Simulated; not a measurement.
# YSb (model cell, started as CsCl type): phonon inputs changed

Which inputs matter for the phonons of YSb (model cell, started as CsCl type), and which break the run?

Method: DFT PBE, scalar-relativistic, plane waves, PAW.

The structure was built from a prototype and need not be the compound's stable phase.

**1. Set-up**

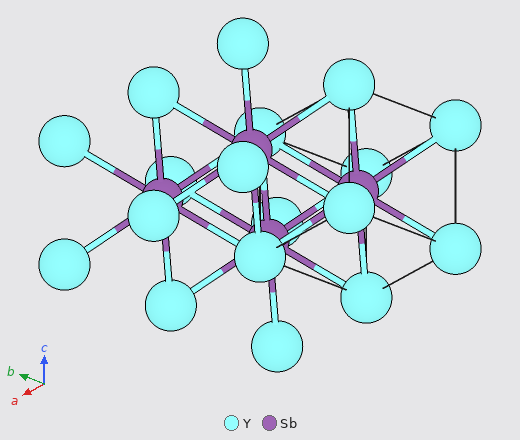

Start, viewed from a free direction; yttrium light teal, antimony purple. 2×2×1 cells are drawn. Some periodic images of atoms are drawn too.

**2. Zone-centre response**

The cell comes from relaxations at this level that are not shown. The zone centre comes first: it holds the modes that light can see, as far as symmetry allows. No field response is asked, since the mesh shows no gap.

File input.yaml:

```yaml
crystal:
  lattice:
    - [3.8018318259, 0.0, 0.0]
    - [0.0, 3.8018318259, 0.0]
    - [0.0, 0.0, 3.8018318259]
  atoms:
    - { symbol: "Y", position: [0.0, 0.0, 0.0] }
    - { symbol: Sb, position: [0.5, 0.5, 0.5] }
kpoints:
  mp_grid: { grid: [12, 12, 12] }
hamiltonian:
  xc: pbe
scf:
  occupations: { method: methfessel_paxton, width: 0.2 }
output:
  eigenvalues: true
phonons:
  method: dfpt
```

On the command line:

```bash
$ dft run input.yaml --threads 4 --pin off --max-ram 7168MiB --backend cpu --events-out ev --progress --plain --runs-dir out
```

Numbers of over 12 decimals in the logs are rounded to 6 here.

Log:

```text
Engine: dft, aarch64-unknown-linux-gnu
Pseudopotentials: kind: paw
Pseudopotential: Y, paw, valence charge 11, recommended cutoff 420 eV (normal), Y.paw
Pseudopotential: Sb, paw, valence charge 15, recommended cutoff 420 eV (normal), Sb.paw
Functional definition: PBE
  parameter kappa = 0.804
  parameter beta = 0.066725
  exchange = pbe_x(kappa = kappa, mu = beta*pi^2/3)
  correlation = pbe_c(beta = beta)
Crystal: 2 atoms, lattice volume = 54.951 Å³
Basis set: ecut = 420 eV, 1045 PW (Γ), exchange–correlation on 54×54×54 points (8 copies of the dense FFT grid, shifted against one another)
Bands: 17, of which v1, the nominal top of the filled ones, is band 13 counted from 1 (12 counted from 0)
Symmetry: 48 space group operations
k-points: 196 of 1728 (irreducible under 8 space group operations, time reversal used)
Non-local potential: Y, projectors of the file, l = 0: 3, l = 1: 2, l = 2: 2, l = 3: 1
Non-local potential: Sb, projectors of the file, l = 0: 2, l = 1: 2, l = 2: 2, l = 3: 2
PAW form: soft (Blöchl's): semilocal exchange-correlation on the pseudo side does not see the compensation charge
PAW one-centre angular grid: Y, 590 points (default); XC on 64 Gauss nodes
PAW one-centre angular grid: Sb, 590 points (default); XC on 64 Gauss nodes
Initial density: superposition of atomic densities (neutral atoms: chi_scale 0, normalization atom), corrected by the library's trained network
Initial wavefunctions: pseudopotential atomic-orbital guess
Functional: x = pbe(κ = 0.804, μ = 0.219515), c = pbe(β = 0.066725)
SCF iter   1: F=—  HF=-10334.828431 eV  |F-HF|=—  |Δ(HF+E_count)|=         —  Δρ=5.73e-3  dr2=3.92e-2  ethr=1.77e-3  ⟨swp⟩=5.1  Hψ=15684  notcnv=0
preconditioner: auto → Kerker (q_TF=auto, 2.408 Å⁻¹)  [metal: Δε(μ)=0.016 eV  Ē_g=6.259 eV  σ=0.200 eV  W_gap=0.07  n_scr=18 (ndim 8)  ℏωp=14.2 eV  f_vac=0.000  D(μ)=1.54/eV (n_scr^D=6)]
SCF iter   2: F=—  HF=-10334.821477 eV  |F-HF|=—  |Δ(HF+E_count)|=   6.95e-3  S|Δr|=    0.00e0  Δρ=3.01e-3  dr2=9.61e-3  ethr=1.51e-4  ⟨swp⟩=1.0  Hψ=4903  notcnv=0
SCF iter   3: F=—  HF=-10334.819991 eV  |F-HF|=—  |Δ(HF+E_count)|=   1.49e-3  S|Δr|=    0.00e0  Δρ=6.83e-4  dr2=2.71e-4  ethr=3.70e-5  ⟨swp⟩=2.0  Hψ=3946  notcnv=0
SCF iter   4: F=—  HF=-10334.820001 eV  |F-HF|=—  |Δ(HF+E_count)|=   1.08e-5  S|Δr|=    0.00e0  Δρ=2.50e-4  dr2=2.69e-5  ethr=1.04e-6  ⟨swp⟩=2.9  Hψ=5386  notcnv=0
SCF iter   5: F=—  HF=-10334.820015 eV  |F-HF|=—  |Δ(HF+E_count)|=   1.34e-5  S|Δr|=    0.00e0  Δρ=5.33e-5  dr2=1.52e-6  ethr=1.04e-7  ⟨swp⟩=2.3  Hψ=5033  notcnv=0
SCF iter   6: F=—  HF=-10334.820017 eV  |F-HF|=—  |Δ(HF+E_count)|=   2.31e-6  S|Δr|=    0.00e0  Δρ=8.85e-6  dr2=3.05e-8  ethr=5.86e-9  ⟨swp⟩=2.1  Hψ=4221  notcnv=0
SCF iter   7: F=—  HF=-10334.820017 eV  |F-HF|=—  |Δ(HF+E_count)|=   2.74e-8  S|Δr|=    0.00e0  Δρ=2.08e-6  dr2=1.59e-9  ethr=1.17e-10  ⟨swp⟩=2.3  Hψ=5829  notcnv=0
SCF iter   8: F=—  HF=-10334.820017 eV  |F-HF|=—  |Δ(HF+E_count)|=  3.71e-10  S|Δr|=    0.00e0  Δρ=3.17e-7  dr2=4.05e-11  ethr=6.11e-12  ⟨swp⟩=2.0  Hψ=5706  notcnv=0
SCF iter   9: F=-10334.820017 eV  HF=-10334.820017 eV  |F-HF|=1.82e-12  |Δ(HF+E_count)|=  1.82e-11  S|Δr|=    0.00e0  Δρ=3.84e-8  dr2=5.08e-13  ethr=1.00e-12  ⟨swp⟩=5.5  Hψ=13408  notcnv=0
SCF 1 converged in 9 iterations: F = -10334.820017 eV  dr2 = 5.08e-13
  greatest PAW one-centre occupation: 0.995 electrons in one spin orbital (limit 2), on the Sb atom at site 1 (counted from 0), in its partial waves of l = 2
DFPT response loops at Γ: preconditioner auto → Kerker (q_TF=auto, 2.408 Å⁻¹) (partly filled bands, converged f_vac=0.000); β = 1.00, the filter's whole step (`scf.mixing.beta` (0.50) is not read by the response loops under this deck's `scf.mixing.preconditioner`; to damp them name `kerker` or `kerker_dos`, under which they read `scf.mixing.beta`, and type it under 1.00, their step now; both keys bind the ground state too); Broyden in place of MSR1
SCF converged after 9 iterations
Stability not checked: this state was not tested for a lower state beside it, because cold or Methfessel-Paxton smearing, or corrected tetrahedra, fill the levels in a way that the test cannot read (fill_not_monotonic; see scf.lower_state_search)
Free energy (F): -10334.820017 eV
Harris-Foulkes:  -10334.820017 eV  (|F-HF|=1.82e-12)
Internal energy: -10334.821375 eV  (E = F + TS)
E sigma→0 (E₀):  -10334.820357 eV
Entropy (-TS):   0.001358 eV (0.679 meV/atom)
Fermi energy:    11.540290 eV
--- Per-component energies (eV) ---
  E_band       = -240.008472
  E_kinetic    = 513.336474
  E_local      = -2052.490122  (includes V_loc(G=0)·N_el)
  E_nonlocal   = 412.785007
  E_hartree    = 866.521025
  E_xc         = -312.756021
  E_vxc        = -296.750957  (∫ρ·V_xc dr)
  E_paw        = -7401.920171  (= ΣΔE_a)
  E_vpaw       = -549.930911  (= ΣTr[D̂ρ^β])
  E_aug_tail   = 0.000002  (compensation charges beyond the density's cutoff)
  E_ewald      = -2360.297569
  E_smearing   = 0.001358  (= −TS)
  E_closure    = 0.000000  (closes the sum)
  Σ components = -10334.820017   (vs F -10334.820017, Δ=0.00e0)
--- Band table (eV; the first three rows and the last of 196) ---
  k-point 0: bands = [... 9 lower, 0.9718, 10.8849, 10.8849, 11.8850, 11.8850, 11.8850, 14.5900, 14.5900]
  k-point 1: bands = [... 9 lower, 1.0404, 10.4089, 10.9236, 11.7874, 11.7874, 12.0149, 14.6020, 14.7286]
  k-point 2: bands = [... 9 lower, 1.2391, 9.4045, 11.0345, 11.5517, 11.5517, 12.4160, 14.6354, 15.0992]
  k-point 195: bands = [... 9 lower, 4.0945, 7.7583, 7.7583, 7.7583, 14.3159, 14.3159, 14.3159, 16.0506]
--- Phonons (Γ-DFPT): 2 representative perturbations + reference, on 196 of 1728 k-points (Σ response iterations 6) ---
  k mesh reduced under 8 symmetry operations, with k and −k counted as one. Each operation leaves every solved perturbation unchanged. A smaller set is not used because it would not reduce the number of displacements times k-points to solve
  ASR residual: 2.577e-5 → 0.000e0 eV/Å²; symmetrization residual: 2.829e-5 eV/Å²
  ASR residual per site (eV/Å²): 1.32e-5 2.58e-5
  Γ frequencies (cm⁻¹): 0.00 0.00 0.00 96.28 96.28 96.28
  non-analytic LO–TO correction: not included (Born effective charges unavailable; polar crystals: no LO–TO splitting at Γ)
```

Elapsed: 14 s, on 4 threads of Arm Neoverse V1, shared host; peak memory 0.82 GiB; 53 s of CPU time.

This step gave:

```
volume per atom                                         : 27.48 Å³
gap on the k-mesh                                       : 0 eV
sum-rule residual before enforcement                    : 2.58e-5 eV/Å²
point group                                             : m-3m
highest optical mode at the zone centre (no LO-TO term) : 96.28 cm⁻¹
lowest optical zone-centre mode                         : 96.28 cm⁻¹
```

Patterns of degenerate modes are one choice out of their space. The modes at Γ (shares of kinetic energy by element, %):

```tsv
mode	frequency (cm⁻¹)	symmetry	Y %	Sb %
1	0.0	acoustic	42	58
2	0.0	acoustic	42	58
3	0.0	acoustic	42	58
4	96.3	T1u	58	42
5	96.3	T1u	58	42
6	96.3	T1u	58	42
```

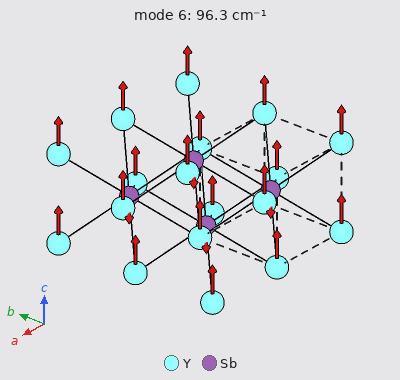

Displacement patterns of mode 6 at Γ; arrows are exaggerated. 2×2×1 cells are drawn. Some periodic images of atoms are drawn too.

Before it was imposed, the acoustic sum rule was missed by 2.6e-5 eV/Å². Small misses are needed for a sound result but don't prove that mesh and cutoff are converged. The lowest optical mode is real, 96.3 cm⁻¹.

**3. The dispersion**

Stability and thermal properties need the whole zone. Linear response on a 4×4×4 q mesh gives force constants as far as a supercell of that size would.

input.yaml: that of step 2 with these lines changed.

```diff
@@ -18 +18,8 @@
   method: dfpt
+  qmesh: [4, 4, 4]
+  temperatures: { t_max: 1000, t_step: 50 }
+  qpath:
+    path:
+      - [[0.0, 0.0, 0.0], [0.0, 0.5, 0.0], [0.5, 0.5, 0.0], [0.0, 0.0, 0.0], [0.5, 0.5, 0.5], [0.0, 0.5, 0.0]]
+      - [[0.5, 0.5, 0.5], [0.5, 0.5, 0.0]]
+    npoints: 10
```

Log:

```text
[...]
Crystal: 2 atoms, lattice volume = 54.951 Å³
Basis set: ecut = 420 eV, 1045 PW (Γ), exchange–correlation on 54×54×54 points (8 copies of the dense FFT grid, shifted against one another)
Bands: 17, of which v1, the nominal top of the filled ones, is band 13 counted from 1 (12 counted from 0)
Symmetry: 48 space group operations
k-points: 84 of 1728
[...]
SCF iter   1: F=—  HF=-10334.828415 eV  |F-HF|=—  |Δ(HF+E_count)|=         —  Δρ=5.73e-3  dr2=3.91e-2  ethr=1.77e-3  ⟨swp⟩=5.2  Hψ=6718  notcnv=0
[...]
SCF iter   9: F=-10334.820017 eV  HF=-10334.820017 eV  |F-HF|=0.00e0  |Δ(HF+E_count)|=  2.00e-11  S|Δr|=    0.00e0  Δρ=3.94e-8  dr2=5.35e-13  ethr=1.00e-12  ⟨swp⟩=5.4  Hψ=5708  notcnv=0
SCF 1 converged in 9 iterations: F = -10334.820017 eV  dr2 = 5.35e-13
[...]
iter 1 solved again at ethr=2.05e-7 eV; its pass at ethr=3.10e-3 eV (dr2=5.33e-5 eV) is discarded
SCF iter   1: F=—  HF=-10334.820016 eV  |F-HF|=—  |Δ(HF+E_count)|=         —  Δρ=1.09e-6  dr2=2.71e-10  ethr=2.05e-7  ⟨swp⟩=3.2  Hψ=10673  notcnv=0
eigensolver tolerance schedule: the retry pair's looser diagonalisation over-reported the residual by 196290.92 of it (diagonalisation noise at an unbounded share of the residual, at the tolerance the schedule requests for it); recorded, not acted on — ethr = c·dr2/N_el stays at c = 1.0e-1
[...]
SCF iter   2: F=—  HF=-10334.820017 eV  |F-HF|=—  |Δ(HF+E_count)|=   9.68e-7  S|Δr|=    0.00e0  Δρ=6.25e-7  dr2=9.79e-11  ethr=1.04e-12  ⟨swp⟩=3.7  Hψ=3809  notcnv=0
[...]
SCF iter   5: F=-10334.820017 eV  HF=-10334.820017 eV  |F-HF|=5.46e-12  |Δ(HF+E_count)|=  1.82e-12  S|Δr|=    0.00e0  Δρ=1.17e-7  dr2=3.13e-12  ethr=1.00e-12  ⟨swp⟩=2.4  Hψ=3078  notcnv=0
SCF 2 converged in 5 iterations: F = -10334.820017 eV  dr2 = 3.13e-12
phonons: the bands overlap, so this run is a metal and interpolates without the dipole-dipole term. If the crystal is really an insulator or semiconductor, its LO-TO splitting is missing
NSCF: frozen V_eff on 84 k-points
[...]
DFPT response loops at q = (0, 0, 0) (fractional): preconditioner auto → Kerker (q_TF=auto, 2.408 Å⁻¹) (partly filled bands, converged f_vac=0.000); β = 1.00, the filter's whole step (`scf.mixing.beta` (0.50) is not read by the response loops under this deck's `scf.mixing.preconditioner`; to damp them name `kerker` or `kerker_dos`, under which they read `scf.mixing.beta`, and type it under 1.00, their step now; both keys bind the ground state too); Broyden in place of MSR1
[...]
SCF converged after 9 iterations
[...]
Free energy (F): -10334.820017 eV
[...]
Internal energy: -10334.821375 eV  (E = F + TS)
E sigma→0 (E₀):  -10334.820357 eV
Entropy (-TS):   0.001358 eV (0.679 meV/atom)
Fermi energy:    11.540290 eV
[...]
--- Band table (eV; the first three rows and the last of 84) ---
  k-point 0: bands = [... 9 lower, 0.9718, 10.8849, 10.8849, 11.8850, 11.8850, 11.8850, 14.5900, 14.5900]
  k-point 1: bands = [... 9 lower, 1.0404, 10.4089, 10.9236, 11.7874, 11.7874, 12.0149, 14.6020, 14.7286]
  k-point 2: bands = [... 9 lower, 1.2391, 9.4045, 11.0345, 11.5517, 11.5517, 12.4160, 14.6354, 15.0992]
  k-point 83: bands = [... 9 lower, 4.0945, 7.7583, 7.7583, 7.7583, 14.3159, 14.3159, 14.3159, 16.0506]
--- Phonons (Γ-DFPT): 2 representative perturbations + reference (Σ response iterations 6) ---
  ASR residual: 1.262e-5 → 0.000e0 eV/Å²; symmetrization residual: 2.291e-5 eV/Å²
  ASR residual per site (eV/Å²): 2.25e-6 1.26e-5
  Γ frequencies (cm⁻¹): 0.00 0.00 0.00 96.28 96.28 96.28
--- Phonons (arbitrary-q DFPT): 10 irreducible q on the 4×4×4 mesh ---
  q = [0.0000, 0.0000, 0.0000] (star 1, of the zone-centre solve; hermiticity 2.62e-5, symmetrization 5.22e-12): -0.00 -0.00 0.00 96.28 96.28 96.28
  q = [0.0000, 0.0000, 0.2500] (star 6, 4 solved perturbations in 1848 linear systems a pass and spin channel, the states on 588 of 1728 k-point pairs; hermiticity 2.91e-5, symmetrization 2.15e-12): -50.06 -50.06 79.77 80.21 80.21 113.45
[...]
q = [0.0000, 0.2500, -0.5000] (star 12, 6 solved perturbations on 588 of 1728 k-point pairs; hermiticity 6.19e-6, symmetrization 1.95e-13): -43.92 53.73 69.68 71.07 118.28 135.95
[...]
sum rule: each row above includes the acoustic sum rule's correction from the zone centre's row sums; it moved no ω² by more than (0.17 cm⁻¹)²
  mesh force constants: q→R imaginary residual 3.19e-18; ASR residual 1.262e-5 → 0.000e0 eV/Å²; symmetrization residual 1.332e-15 eV/Å²
  interpolated dispersion: 62 rows × 6 modes
  density of states and harmonic sums: on the 16×16×16 q-mesh, interpolated from the force constants of a 4×4×4 supercell (no non-analytic term)
  largest difference from the sums on the solved wave vectors: F 8.26e-3 eV, S 1.62e-5 and C_V 4.98e-6 eV/K
  zero-point energy: 0.028259 eV/cell   skipped modes (ω ≤ 0): 148, of them read as no rigid motion or as one in doubt: 145 (8.540e-1 modes/cell left out, lowest -80.13 cm⁻¹)   left out of the sums: 1.42e-1 of the cell's modes: C_V's classical limit lies that fraction below 3 k_B per atom; for a crystal, a wire or a layer, F and S can be off by more, and a phonons.interpolated_qmesh denser along its periods is the remedy for the sampling
```

It took 7.2 min on 4 threads; peak memory 2.3 GiB; 28 min of CPU time.

Numbers from this step:

```
sum-rule residual before enforcement                    : 1.26e-5 eV/Å²
lowest frequency on the path                            : -80.13 cm⁻¹
highest frequency on the path or at a solved wavevector : 141.7 cm⁻¹
lowest mode on the q mesh (acoustic modes at Γ apart)   : -80.13 cm⁻¹
```

Frequencies (cm⁻¹) solved at each irreducible wavevector; negative means imaginary. Frequencies by wavevector, by row:

```tsv
q in reciprocal lattice units	star	mode 1	mode 2	mode 3	mode 4	mode 5	mode 6
0 0 0	1	0	0	0	96.3	96.3	96.3
0 0 0.25	6	-50.1	-50.1	79.8	80.2	80.2	113.5
0 0 -0.5	3	-72.9	-72.9	59.2	59.2	113.2	120.2
0 0.25 0.25	12	-51	56.6	76.3	79.1	92.3	127.8
0 0.25 -0.5	12	-43.9	53.7	69.7	71.1	118.3	135.9
0 -0.5 -0.5	3	-80.1	-45.4	59	59	141.3	141.3
0.25 0.25 0.25	8	53	53	76.4	100.4	112.3	112.3
0.25 0.25 -0.5	12	59.9	67.8	73.5	85	119.3	135.7
0.25 -0.5 -0.5	6	73.1	77.7	77.7	85.3	132.7	132.7
-0.5 -0.5 -0.5	1	93.5	93.5	93.5	114.4	114.4	114.4
```

Symmetry leaves 10 wavevectors to solve. The lowest mode among them, the acoustic zeros apart, lies at q = (0, -0.5, -0.5) and is imaginary, 80.1i cm⁻¹, so the energy falls along it.

**4. Test: a path without a q mesh**

The change under test: a path without a q mesh. Against the base run the input also has a cap on SCF iterations.

input.yaml, the sections that differ from step 3:

```yaml
scf:
  occupations: { method: methfessel_paxton, width: 0.2 }
  max_iter: 100
phonons:
  method: dfpt
  qpath: { path: [[0, 0, 0], [0.5, 0, 0]], npoints: 10 }
# crystal, kpoints, hamiltonian, output: as in step 3
```

Log:

```text
Error: invalid value for `phonons.qpath`: set with method: dfpt but no qmesh — the dispersion is interpolated from the force constants that qmesh's solves give; without qmesh the run has at most the zone centre's force constants, and it interpolates nothing from them; set qmesh ([4, 4, 4], say), the mesh of wave vectors that is solved, alongside qpath
```

Elapsed: 0.03 s, on 4 threads; peak memory 0.031 GiB.

The input was rejected at the start.

The program's message: “Error: invalid value for `phonons.qpath`: set with method: dfpt but no qmesh — the dispersion is interpolated from the force constants that qmesh's solves give; without qmesh the run has at most the z …”

The fault put into the input: a path without a q mesh.

(Part 1 of 2 ends here.)

[Logs are printed without paths, hosts, clocks, repeated set-up lines and the standing remarks that a program may print on its own settings, such as how far it seeks lower states.]

[Hosts, paths, dates, database ids (printed as entryN), source tags and the programs' standing remarks are cut or masked in the printed files.]
